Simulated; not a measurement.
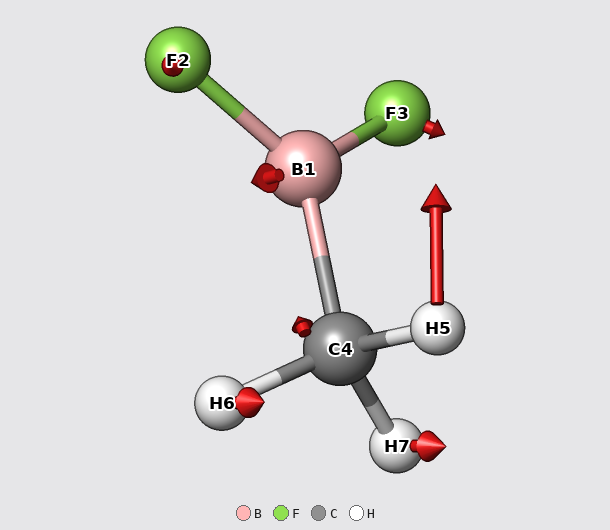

The arrows show one normal mode. Harmonic vibrations computed with RKS PBE0-D4/def2-TZVP at a stationary point of the same level.

At what wavenumber does it lie?

Answer. 469 cm⁻¹; it is mode 3 of 15 counted from the lowest.

The PBE0-D4/def2-TZVP vibrational analysis behind this (7 atoms in its input) took 30 s of wall time on 4 threads of Arm Neoverse V2. The host was shared, and the program was a development build.
